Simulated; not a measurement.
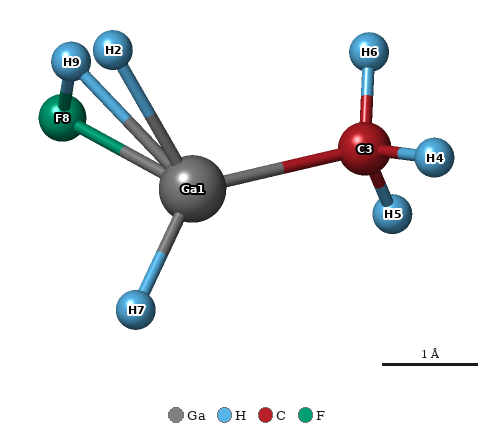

**Figure 1.** The input geometry (ball-and-stick view, seen at a tilt; atoms are numbered from 1 in the order of the input). Sticks mark near contacts. Bond lengths as drawn: C–Ga 1.97 Å, C–H 1.09 Å, F–Ga 2.00 Å, F–H 1.16 Å and Ga–H 1.56 to 1.87 Å.

## Molecular dynamics of CH6FGa (part 1 of 4)

System: CH6FGa.
Method: RHF/def2-SVP.

It belongs to a series of runs on one base structure; here: dynamics from the highest image of the converged band. Figures and captions count atoms from 1; the log counts them from 0 in places.

### The input
```yaml
crystal:
  periodic: [false, false, false]
  atoms:
    - { symbol: Ga, position_ang: [-0.008355, 0.213369, -0.09817] }
    - { symbol: H, position_ang: [0.120768, 0.033062, 1.697869] }
    - { symbol: C, position_ang: [1.734549, -0.01802, -0.985799] }
    - { symbol: H, position_ang: [1.915269, -1.067846, -1.227946] }
    - { symbol: H, position_ang: [1.764644, 0.547468, -1.920239] }
    - { symbol: H, position_ang: [2.546437, 0.33323, -0.347431] }
    - { symbol: H, position_ang: [-1.460942, -0.145475, -0.539377] }
    - { symbol: F, position_ang: [-0.059978, 1.965768, 0.868659] }
    - { symbol: H, position_ang: [0.047008, 1.049945, 1.573935] }
basis:
  gaussian: { orbitals: def2-SVP }
hamiltonian:
  xc: hf
md:
  timestep: 0.5
  n_steps: 200
  ensemble: nve
  temperature: 100.0
  initial_velocities: maxwell_boltzmann
  seed: 8351
```

Run as:
```bash
dft run input.yaml --threads 1 --pin off --max-ram 2048MiB --backend cpu --events-out ev --progress --plain --runs-dir out
```

### What the program printed
```
Engine: dft, aarch64-unknown-linux-gnu
Functional definition: HF
  exchange = exact_x
  correlation = 0
974 factors; integrals over basis functions are off by at most 4.1e-4 eV
mean field evaluation 1: about -56152.0551 eV, gradient 3.3e1 eV
mean field evaluation 2: about -56152.0859 eV, gradient 3.3e1 eV
mean field evaluation 4: about -56154.5360 eV, gradient 2.8e0 eV
mean field evaluation 8: about -56154.5667 eV, gradient 1.3e-4 eV
mean field -56154.56668065 eV, -2063.6422625814 hartree, gradient 2.0e-5 eV, S^2 0.000000; 0 other end points of the search recorded, 0 dependent functions left out
the calculation of the forces begins
reference -56154.56668065 eV, -2063.6422625814 hartree; 26, 26 occupied and 64, 64 virtual orbitals, 974 factors
md step     0: t =     0.00 fs  T =   100.0 K  F+E_penalty+E_count = -56154.56668065 eV  E_kin = 0.090482 eV  conserved = -56154.47619865 eV  (33 SCF iters)
these checks for a lower state are left out or cut short: starts, cluster_reference, orbital_swaps, neighbouring_geometries, increment
974 factors; integrals over basis functions are off by at most 4.3e-4 eV
mean field evaluation 16: about -56154.5642 eV, gradient 2.4e-3 eV
mean field -56154.56424627 eV, -2063.6421731195 hartree, gradient 2.8e-5 eV, S^2 0.000000; 0 other end points of the search recorded, 0 dependent functions left out
the calculation of the forces begins
reference -56154.56424627 eV, -2063.6421731195 hartree; 26, 26 occupied and 64, 64 virtual orbitals, 974 factors
md step     1: t =     0.50 fs  T =    97.3 K  F+E_penalty+E_count = -56154.56424627 eV  E_kin = 0.088077 eV  conserved = -56154.47616976 eV  (35 SCF iters)
[... from here on the SCF iterations and repeated set-up lines of each step are left out, up to the last step ...]
md step     2: t =     1.00 fs  T =    90.7 K  F+E_penalty+E_count = -56154.55820300 eV  E_kin = 0.082106 eV  conserved = -56154.47609668 eV  (35 SCF iters)
md step     3: t =     1.50 fs  T =    81.5 K  F+E_penalty+E_count = -56154.54970032 eV  E_kin = 0.073699 eV  conserved = -56154.47600108 eV  (26 SCF iters)
md step     4: t =     2.00 fs  T =    71.1 K  F+E_penalty+E_count = -56154.54024855 eV  E_kin = 0.064342 eV  conserved = -56154.47590700 eV  (26 SCF iters)
md step     5: t =     2.50 fs  T =    61.3 K  F+E_penalty+E_count = -56154.53133578 eV  E_kin = 0.055500 eV  conserved = -56154.47583554 eV  (26 SCF iters)
md step     6: t =     3.00 fs  T =    53.4 K  F+E_penalty+E_count = -56154.52409512 eV  E_kin = 0.048296 eV  conserved = -56154.47579935 eV  (25 SCF iters)
md step     7: t =     3.50 fs  T =    47.9 K  F+E_penalty+E_count = -56154.51910112 eV  E_kin = 0.043300 eV  conserved = -56154.47580101 eV  (25 SCF iters)
md step     8: t =     4.00 fs  T =    44.8 K  F+E_penalty+E_count = -56154.51633062 eV  E_kin = 0.040498 eV  conserved = -56154.47583257 eV  (26 SCF iters)
md step     9: t =     4.50 fs  T =    43.6 K  F+E_penalty+E_count = -56154.51529158 eV  E_kin = 0.039414 eV  conserved = -56154.47587747 eV  (27 SCF iters)
md step    10: t =     5.00 fs  T =    43.5 K  F+E_penalty+E_count = -56154.51528804 eV  E_kin = 0.039373 eV  conserved = -56154.47591469 eV  (27 SCF iters)
md step    11: t =     5.50 fs  T =    44.0 K  F+E_penalty+E_count = -56154.51575290 eV  E_kin = 0.039828 eV  conserved = -56154.47592492 eV  (26 SCF iters)
md step    12: t =     6.00 fs  T =    44.9 K  F+E_penalty+E_count = -56154.51654819 eV  E_kin = 0.040650 eV  conserved = -56154.47589816 eV  (26 SCF iters)
md step    13: t =     6.50 fs  T =    46.7 K  F+E_penalty+E_count = -56154.51811709 eV  E_kin = 0.042278 eV  conserved = -56154.47583931 eV  (27 SCF iters)
md step    14: t =     7.00 fs  T =    50.4 K  F+E_penalty+E_count = -56154.52140146 eV  E_kin = 0.045632 eV  conserved = -56154.47576909 eV  (25 SCF iters)
md step    15: t =     7.50 fs  T =    57.3 K  F+E_penalty+E_count = -56154.52751877 eV  E_kin = 0.051802 eV  conserved = -56154.47571711 eV  (26 SCF iters)
md step    16: t =     8.00 fs  T =    68.1 K  F+E_penalty+E_count = -56154.53730889 eV  E_kin = 0.061599 eV  conserved = -56154.47570958 eV  (33 SCF iters)
md step    17: t =     8.50 fs  T =    83.1 K  F+E_penalty+E_count = -56154.55094517 eV  E_kin = 0.075189 eV  conserved = -56154.47575634 eV  (33 SCF iters)
md step    18: t =     9.00 fs  T =   101.6 K  F+E_penalty+E_count = -56154.56779819 eV  E_kin = 0.091951 eV  conserved = -56154.47584703 eV  (34 SCF iters)
md step    19: t =     9.50 fs  T =   122.3 K  F+E_penalty+E_count = -56154.58661662 eV  E_kin = 0.110659 eV  conserved = -56154.47595712 eV  (34 SCF iters)
md step    20: t =    10.00 fs  T =   143.5 K  F+E_penalty+E_count = -56154.60593253 eV  E_kin = 0.129873 eV  conserved = -56154.47605944 eV  (34 SCF iters)
md step    21: t =    10.50 fs  T =   164.0 K  F+E_penalty+E_count = -56154.62451354 eV  E_kin = 0.148381 eV  conserved = -56154.47613296 eV  (33 SCF iters)
md step    22: t =    11.00 fs  T =   183.0 K  F+E_penalty+E_count = -56154.64173347 eV  E_kin = 0.165574 eV  conserved = -56154.47615929 eV  (33 SCF iters)
md step    23: t =    11.50 fs  T =   200.9 K  F+E_penalty+E_count = -56154.65788485 eV  E_kin = 0.181772 eV  conserved = -56154.47611311 eV  (33 SCF iters)
md step    24: t =    12.00 fs  T =   219.5 K  F+E_penalty+E_count = -56154.67453487 eV  E_kin = 0.198569 eV  conserved = -56154.47596568 eV  (33 SCF iters)
md step    25: t =    12.50 fs  T =   242.2 K  F+E_penalty+E_count = -56154.69483964 eV  E_kin = 0.219121 eV  conserved = -56154.47571900 eV  (32 SCF iters)
md step    26: t =    13.00 fs  T =   273.9 K  F+E_penalty+E_count = -56154.72329489 eV  E_kin = 0.247833 eV  conserved = -56154.47546163 eV  (32 SCF iters)
md step    27: t =    13.50 fs  T =   319.2 K  F+E_penalty+E_count = -56154.76421054 eV  E_kin = 0.288844 eV  conserved = -56154.47536676 eV  (34 SCF iters)
md step    28: t =    14.00 fs  T =   379.7 K  F+E_penalty+E_count = -56154.81909066 eV  E_kin = 0.343521 eV  conserved = -56154.47556970 eV  (33 SCF iters)
md step    29: t =    14.50 fs  T =   451.7 K  F+E_penalty+E_count = -56154.88474059 eV  E_kin = 0.408724 eV  conserved = -56154.47601657 eV  (34 SCF iters)
md step    30: t =    15.00 fs  T =   527.9 K  F+E_penalty+E_count = -56154.95417550 eV  E_kin = 0.477699 eV  conserved = -56154.47647661 eV  (34 SCF iters)
md step    31: t =    15.50 fs  T =   600.6 K  F+E_penalty+E_count = -56155.02011603 eV  E_kin = 0.543398 eV  conserved = -56154.47671796 eV  (34 SCF iters)
md step    32: t =    16.00 fs  T =   665.2 K  F+E_penalty+E_count = -56155.07854460 eV  E_kin = 0.601887 eV  conserved = -56154.47665767 eV  (35 SCF iters)
md step    33: t =    16.50 fs  T =   722.5 K  F+E_penalty+E_count = -56155.13008892 eV  E_kin = 0.653718 eV  conserved = -56154.47637073 eV  (35 SCF iters)
md step    34: t =    17.00 fs  T =   776.9 K  F+E_penalty+E_count = -56155.17896453 eV  E_kin = 0.702947 eV  conserved = -56154.47601760 eV  (33 SCF iters)
md step    35: t =    17.50 fs  T =   834.1 K  F+E_penalty+E_count = -56155.23050641 eV  E_kin = 0.754735 eV  conserved = -56154.47577129 eV  (33 SCF iters)
md step    36: t =    18.00 fs  T =   898.2 K  F+E_penalty+E_count = -56155.28844458 eV  E_kin = 0.812678 eV  conserved = -56154.47576617 eV  (34 SCF iters)
md step    37: t =    18.50 fs  T =   969.0 K  F+E_penalty+E_count = -56155.35280690 eV  E_kin = 0.876756 eV  conserved = -56154.47605126 eV  (34 SCF iters)
md step    38: t =    19.00 fs  T =  1041.9 K  F+E_penalty+E_count = -56155.41922810 eV  E_kin = 0.942688 eV  conserved = -56154.47654015 eV  (34 SCF iters)
md step    39: t =    19.50 fs  T =  1109.0 K  F+E_penalty+E_count = -56155.48040981 eV  E_kin = 1.003421 eV  conserved = -56154.47698847 eV  (33 SCF iters)
md step    40: t =    20.00 fs  T =  1163.6 K  F+E_penalty+E_count = -56155.52994673 eV  E_kin = 1.052872 eV  conserved = -56154.47707506 eV  (34 SCF iters)
md step    41: t =    20.50 fs  T =  1205.1 K  F+E_penalty+E_count = -56155.56705596 eV  E_kin = 1.090400 eV  conserved = -56154.47665632 eV  (34 SCF iters)
md step    42: t =    21.00 fs  T =  1240.4 K  F+E_penalty+E_count = -56155.59834577 eV  E_kin = 1.122311 eV  conserved = -56154.47603522 eV  (34 SCF iters)
md step    43: t =    21.50 fs  T =  1279.0 K  F+E_penalty+E_count = -56155.63305786 eV  E_kin = 1.157259 eV  conserved = -56154.47579843 eV  (33 SCF iters)
md step    44: t =    22.00 fs  T =  1324.5 K  F+E_penalty+E_count = -56155.67459910 eV  E_kin = 1.198430 eV  conserved = -56154.47616909 eV  (34 SCF iters)
md step    45: t =    22.50 fs  T =  1371.2 K  F+E_penalty+E_count = -56155.71740826 eV  E_kin = 1.240675 eV  conserved = -56154.47673307 eV  (33 SCF iters)
md step    46: t =    23.00 fs  T =  1410.1 K  F+E_penalty+E_count = -56155.75285811 eV  E_kin = 1.275896 eV  conserved = -56154.47696227 eV  (33 SCF iters)
md step    47: t =    23.50 fs  T =  1437.1 K  F+E_penalty+E_count = -56155.77707062 eV  E_kin = 1.300340 eV  conserved = -56154.47673112 eV  (33 SCF iters)
md step    48: t =    24.00 fs  T =  1455.4 K  F+E_penalty+E_count = -56155.79315128 eV  E_kin = 1.316883 eV  conserved = -56154.47626810 eV  (33 SCF iters)
md step    49: t =    24.50 fs  T =  1472.2 K  F+E_penalty+E_count = -56155.80798940 eV  E_kin = 1.332119 eV  conserved = -56154.47587039 eV  (33 SCF iters)
md step    50: t =    25.00 fs  T =  1494.2 K  F+E_penalty+E_count = -56155.82768072 eV  E_kin = 1.351950 eV  conserved = -56154.47573115 eV  (34 SCF iters)
md step    51: t =    25.50 fs  T =  1523.5 K  F+E_penalty+E_count = -56155.85437105 eV  E_kin = 1.378462 eV  conserved = -56154.47590879 eV  (34 SCF iters)
md step    52: t =    26.00 fs  T =  1557.1 K  F+E_penalty+E_count = -56155.88525564 eV  E_kin = 1.408920 eV  conserved = -56154.47633601 eV  (32 SCF iters)
md step    53: t =    26.50 fs  T =  1588.0 K  F+E_penalty+E_count = -56155.91370535 eV  E_kin = 1.436888 eV  conserved = -56154.47681700 eV  (33 SCF iters)
md step    54: t =    27.00 fs  T =  1608.5 K  F+E_penalty+E_count = -56155.93247848 eV  E_kin = 1.455430 eV  conserved = -56154.47704879 eV  (34 SCF iters)
md step    55: t =    27.50 fs  T =  1615.4 K  F+E_penalty+E_count = -56155.93843763 eV  E_kin = 1.461666 eV  conserved = -56154.47677188 eV  (33 SCF iters)
md step    56: t =    28.00 fs  T =  1613.8 K  F+E_penalty+E_count = -56155.93624197 eV  E_kin = 1.460174 eV  conserved = -56154.47606823 eV  (34 SCF iters)
md step    57: t =    28.50 fs  T =  1614.9 K  F+E_penalty+E_count = -56155.93665660 eV  E_kin = 1.461154 eV  conserved = -56154.47550289 eV  (33 SCF iters)
md step    58: t =    29.00 fs  T =  1627.3 K  F+E_penalty+E_count = -56155.94808521 eV  E_kin = 1.472443 eV  conserved = -56154.47564261 eV  (33 SCF iters)
md step    59: t =    29.50 fs  T =  1649.0 K  F+E_penalty+E_count = -56155.96845986 eV  E_kin = 1.492079 eV  conserved = -56154.47638125 eV  (33 SCF iters)
md step    60: t =    30.00 fs  T =  1668.5 K  F+E_penalty+E_count = -56155.98675470 eV  E_kin = 1.509688 eV  conserved = -56154.47706686 eV  (33 SCF iters)
md step    61: t =    30.50 fs  T =  1674.5 K  F+E_penalty+E_count = -56155.99239650 eV  E_kin = 1.515161 eV  conserved = -56154.47723545 eV  (34 SCF iters)
md step    62: t =    31.00 fs  T =  1663.9 K  F+E_penalty+E_count = -56155.98241641 eV  E_kin = 1.505498 eV  conserved = -56154.47691805 eV  (34 SCF iters)
md step    63: t =    31.50 fs  T =  1641.2 K  F+E_penalty+E_count = -56155.96140830 eV  E_kin = 1.484995 eV  conserved = -56154.47641358 eV  (34 SCF iters)
md step    64: t =    32.00 fs  T =  1614.8 K  F+E_penalty+E_count = -56155.93712147 eV  E_kin = 1.461109 eV  conserved = -56154.47601286 eV  (33 SCF iters)
md step    65: t =    32.50 fs  T =  1591.4 K  F+E_penalty+E_count = -56155.91586045 eV  E_kin = 1.439973 eV  conserved = -56154.47588710 eV  (33 SCF iters)
md step    66: t =    33.00 fs  T =  1573.3 K  F+E_penalty+E_count = -56155.89965934 eV  E_kin = 1.423583 eV  conserved = -56154.47607656 eV  (33 SCF iters)
md step    67: t =    33.50 fs  T =  1557.4 K  F+E_penalty+E_count = -56155.88562017 eV  E_kin = 1.409134 eV  conserved = -56154.47648613 eV  (32 SCF iters)
md step    68: t =    34.00 fs  T =  1536.9 K  F+E_penalty+E_count = -56155.86752880 eV  E_kin = 1.390654 eV  conserved = -56154.47687446 eV  (33 SCF iters)
md step    69: t =    34.50 fs  T =  1506.2 K  F+E_penalty+E_count = -56155.83974378 eV  E_kin = 1.362826 eV  conserved = -56154.47691747 eV  (33 SCF iters)
md step    70: t =    35.00 fs  T =  1465.1 K  F+E_penalty+E_count = -56155.80208126 eV  E_kin = 1.325631 eV  conserved = -56154.47645006 eV  (32 SCF iters)
md step    71: t =    35.50 fs  T =  1421.5 K  F+E_penalty+E_count = -56155.76193791 eV  E_kin = 1.286175 eV  conserved = -56154.47576340 eV  (33 SCF iters)
md step    72: t =    36.00 fs  T =  1386.1 K  F+E_penalty+E_count = -56155.72964046 eV  E_kin = 1.254158 eV  conserved = -56154.47548286 eV  (33 SCF iters)
md step    73: t =    36.50 fs  T =  1363.2 K  F+E_penalty+E_count = -56155.70936965 eV  E_kin = 1.233494 eV  conserved = -56154.47587582 eV  (33 SCF iters)
md step    74: t =    37.00 fs  T =  1347.1 K  F+E_penalty+E_count = -56155.69540257 eV  E_kin = 1.218908 eV  conserved = -56154.47649492 eV  (34 SCF iters)
md step    75: t =    37.50 fs  T =  1328.1 K  F+E_penalty+E_count = -56155.67846913 eV  E_kin = 1.201734 eV  conserved = -56154.47673478 eV  (34 SCF iters)
md step    76: t =    38.00 fs  T =  1302.2 K  F+E_penalty+E_count = -56155.65466071 eV  E_kin = 1.178220 eV  conserved = -56154.47644064 eV  (34 SCF iters)
md step    77: t =    38.50 fs  T =  1273.5 K  F+E_penalty+E_count = -56155.62812046 eV  E_kin = 1.152244 eV  conserved = -56154.47587649 eV  (33 SCF iters)
md step    78: t =    39.00 fs  T =  1251.0 K  F+E_penalty+E_count = -56155.60735262 eV  E_kin = 1.131958 eV  conserved = -56154.47539505 eV  (33 SCF iters)
md step    79: t =    39.50 fs  T =  1242.9 K  F+E_penalty+E_count = -56155.59980347 eV  E_kin = 1.124576 eV  conserved = -56154.47522780 eV  (33 SCF iters)
md step    80: t =    40.00 fs  T =  1251.8 K  F+E_penalty+E_count = -56155.60809079 eV  E_kin = 1.132647 eV  conserved = -56154.47544344 eV  (33 SCF iters)
md step    81: t =    40.50 fs  T =  1274.1 K  F+E_penalty+E_count = -56155.62882282 eV  E_kin = 1.152861 eV  conserved = -56154.47596154 eV  (32 SCF iters)
md step    82: t =    41.00 fs  T =  1301.2 K  F+E_penalty+E_count = -56155.65391878 eV  E_kin = 1.177358 eV  conserved = -56154.47656036 eV  (32 SCF iters)
md step    83: t =    41.50 fs  T =  1323.3 K  F+E_penalty+E_count = -56155.67423359 eV  E_kin = 1.197326 eV  conserved = -56154.47690711 eV  (32 SCF iters)
md step    84: t =    42.00 fs  T =  1335.1 K  F+E_penalty+E_count = -56155.68476191 eV  E_kin = 1.208047 eV  conserved = -56154.47671449 eV  (35 SCF iters)
md step    85: t =    42.50 fs  T =  1340.3 K  F+E_penalty+E_count = -56155.68877329 eV  E_kin = 1.212724 eV  conserved = -56154.47604963 eV  (33 SCF iters)
md step    86: t =    43.00 fs  T =  1349.3 K  F+E_penalty+E_count = -56155.69637402 eV  E_kin = 1.220899 eV  conserved = -56154.47547522 eV  (34 SCF iters)
md step    87: t =    43.50 fs  T =  1371.0 K  F+E_penalty+E_count = -56155.71606017 eV  E_kin = 1.240494 eV  conserved = -56154.47556630 eV  (34 SCF iters)
md step    88: t =    44.00 fs  T =  1403.9 K  F+E_penalty+E_count = -56155.74647941 eV  E_kin = 1.270252 eV  conserved = -56154.47622698 eV  (33 SCF iters)
md step    89: t =    44.50 fs  T =  1437.8 K  F+E_penalty+E_count = -56155.77775562 eV  E_kin = 1.300926 eV  conserved = -56154.47682932 eV  (33 SCF iters)
md step    90: t =    45.00 fs  T =  1462.8 K  F+E_penalty+E_count = -56155.80052397 eV  E_kin = 1.323580 eV  conserved = -56154.47694427 eV  (32 SCF iters)
md step    91: t =    45.50 fs  T =  1476.4 K  F+E_penalty+E_count = -56155.81253953 eV  E_kin = 1.335907 eV  conserved = -56154.47663255 eV  (32 SCF iters)
md step    92: t =    46.00 fs  T =  1483.2 K  F+E_penalty+E_count = -56155.81820097 eV  E_kin = 1.342005 eV  conserved = -56154.47619620 eV  (33 SCF iters)
md step    93: t =    46.50 fs  T =  1490.0 K  F+E_penalty+E_count = -56155.82410077 eV  E_kin = 1.348199 eV  conserved = -56154.47590147 eV  (33 SCF iters)
md step    94: t =    47.00 fs  T =  1501.9 K  F+E_penalty+E_count = -56155.83479130 eV  E_kin = 1.358909 eV  conserved = -56154.47588185 eV  (34 SCF iters)
md step    95: t =    47.50 fs  T =  1519.0 K  F+E_penalty+E_count = -56155.85053887 eV  E_kin = 1.374395 eV  conserved = -56154.47614354 eV  (35 SCF iters)
md step    96: t =    48.00 fs  T =  1536.9 K  F+E_penalty+E_count = -56155.86720310 eV  E_kin = 1.390631 eV  conserved = -56154.47657227 eV  (34 SCF iters)
md step    97: t =    48.50 fs  T =  1548.6 K  F+E_penalty+E_count = -56155.87815922 eV  E_kin = 1.401231 eV  conserved = -56154.47692859 eV  (34 SCF iters)
md step    98: t =    49.00 fs  T =  1548.6 K  F+E_penalty+E_count = -56155.87815842 eV  E_kin = 1.401245 eV  conserved = -56154.47691301 eV  (34 SCF iters)
md step    99: t =    49.50 fs  T =  1537.8 K  F+E_penalty+E_count = -56155.86782783 eV  E_kin = 1.391425 eV  conserved = -56154.47640256 eV  (34 SCF iters)
md step   100: t =    50.00 fs  T =  1524.5 K  F+E_penalty+E_count = -56155.85512568 eV  E_kin = 1.379392 eV  conserved = -56154.47573355 eV  (34 SCF iters)
md step   101: t =    50.50 fs  T =  1519.1 K  F+E_penalty+E_count = -56155.85001467 eV  E_kin = 1.374471 eV  conserved = -56154.47554321 eV  (34 SCF iters)
md step   102: t =    51.00 fs  T =  1524.2 K  F+E_penalty+E_count = -56155.85521520 eV  E_kin = 1.379153 eV  conserved = -56154.47606238 eV  (33 SCF iters)
md step   103: t =    51.50 fs  T =  1532.0 K  F+E_penalty+E_count = -56155.86297208 eV  E_kin = 1.386174 eV  conserved = -56154.47679829 eV  (34 SCF iters)
md step   104: t =    52.00 fs  T =  1530.6 K  F+E_penalty+E_count = -56155.86208983 eV  E_kin = 1.384962 eV  conserved = -56154.47712809 eV  (34 SCF iters)
md step   105: t =    52.50 fs  T =  1514.4 K  F+E_penalty+E_count = -56155.84715568 eV  E_kin = 1.370261 eV  conserved = -56154.47689459 eV  (34 SCF iters)
md step   106: t =    53.00 fs  T =  1486.4 K  F+E_penalty+E_count = -56155.82131555 eV  E_kin = 1.344964 eV  conserved = -56154.47635141 eV  (34 SCF iters)
```

Time and hardware: the run behind this (9 atoms in its input) took 5.1 min of wall time on one thread of Arm Neoverse V2, with a peak memory of 0.17 GiB. The host was shared, so the time is rough. The program was a development build.
